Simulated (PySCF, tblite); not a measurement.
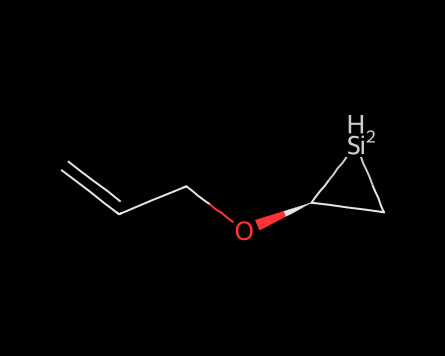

Question: Give its SMILES.

Answer: C=CCO[C@@H]1C[SiH2]1

Question: What is the molecular formula?

Answer: C5H10OSi.

Question: An optimisation with GFN2-xTB gave a structure of which point group?

Answer: C1.

The parts below concern this one geometry. Atoms keep their numbers from picture to picture. The computed structure is the end point of a GFN2-xTB optimisation. A GFN2-xTB frequency run at this geometry shows a minimum.

**Electronic properties**

A GFN2-xTB frequency run at this geometry shows a minimum. Method: PBE0/def2-SVPD, gas phase (PySCF 2.14.0). Excitations: vertical, linear response.

Question: What is the brightest of the 8 lowest singlets?

Answer: 5.75 eV.

Question: What is the HOMO–LUMO gap?

Answer: 6.40 eV.

Question: Give the lowest vertical singlet excitation at this level.

Answer: 5.34 eV.

Question: Estimate the mean static polarisability.

Answer: 92.9 bohr³.

**Dipole moment**

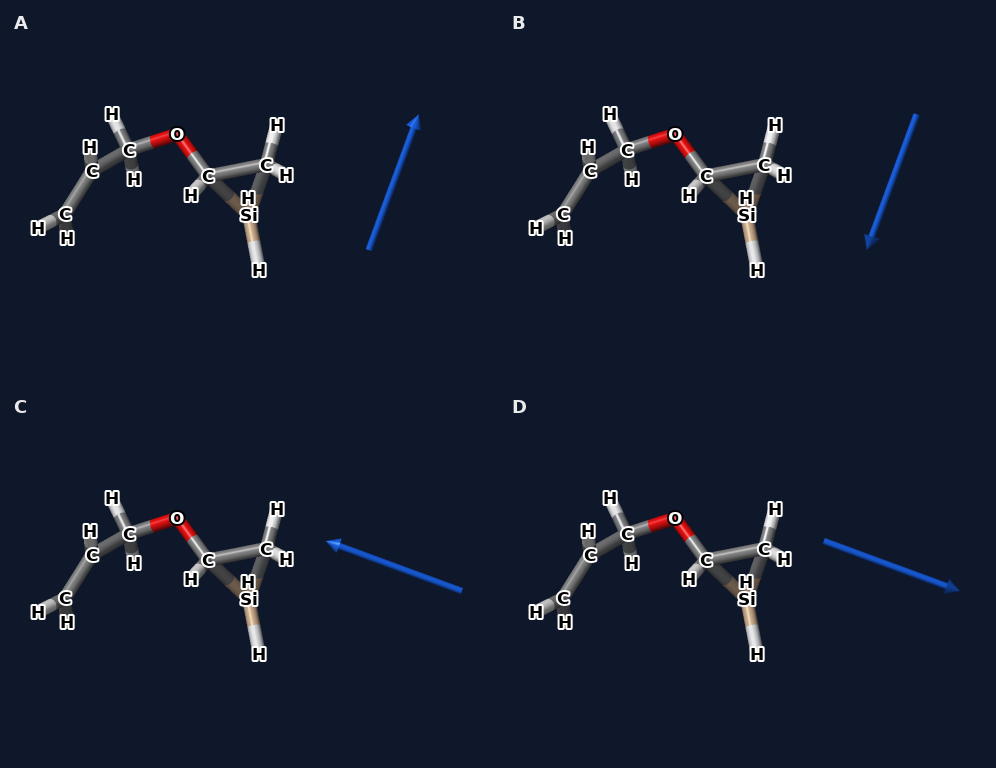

The same molecule four times, each with an arrow. A GFN2-xTB frequency run at this geometry shows a minimum. Method: PBE0/pcSseg-1, gas phase (PySCF 2.14.0).

Question: Which arrow points along the dipole moment, from the negative to the positive end?

Answer: B. The dipole moment is 1.11 D.

**NMR shielding**

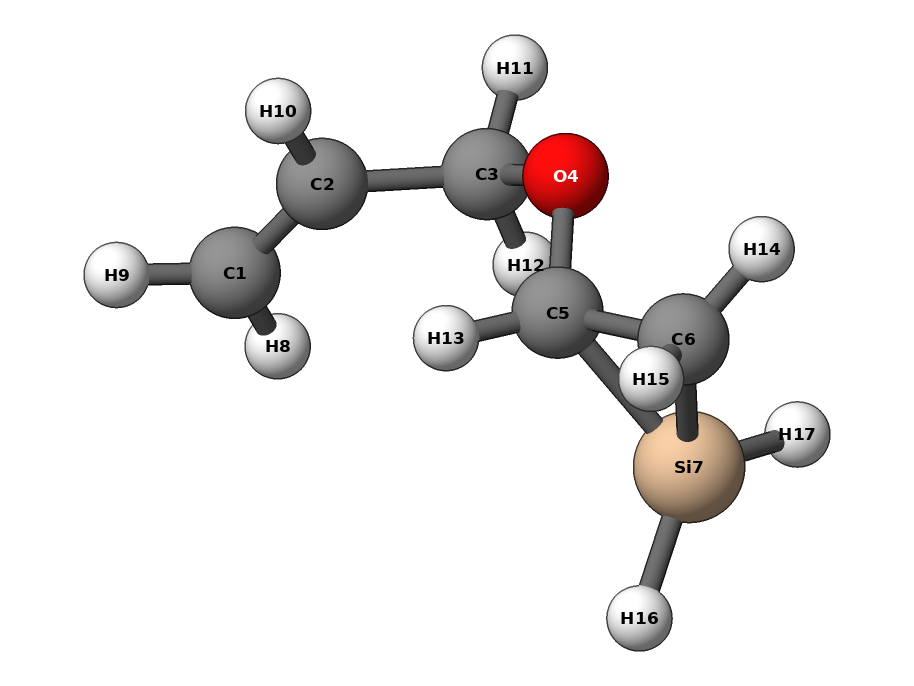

A GFN2-xTB frequency run at this geometry shows a minimum. Method: GIAO PBE0/pcSseg-1 NMR shielding, non-relativistic, gas phase (PySCF 2.14.0). Principal shieldings σ11 ≤ σ22 ≤ σ33, span Ω = σ33 − σ11, skew κ = 3(σiso − σ22)/Ω.

Give the shielding tensors of the C atoms.

```tsv
atom	σ11	σ22	σ33	σiso	Ω	κ
C1	−53.1	78.0	164.2	63.0	217.3	−0.21
C2	−78.9	45.8	149.9	38.9	228.8	−0.09
C3	76.3	94.1	146.6	105.7	70.3	0.49
C5	66.6	110.8	197.9	125.1	131.2	0.33
C6	154.1	187.3	207.4	182.9	53.2	−0.25
```

Shieldings and span in ppm.

The geometry is semi-empirical. Around Si such bond lengths and angles can be off by a tenth of an ångström or more and by several degrees, and values that hang on the shape move with them.

Wall time of the runs with 17 atoms in the input: PBE0/pcSseg-1 NMR shielding in PySCF, 54 s; TDDFT PBE0/def2-SVPD in PySCF, 85 s. They ran on one thread of Arm Neoverse N1. Each time covers all that its run computed. The hosts were shared, so the times are rough.
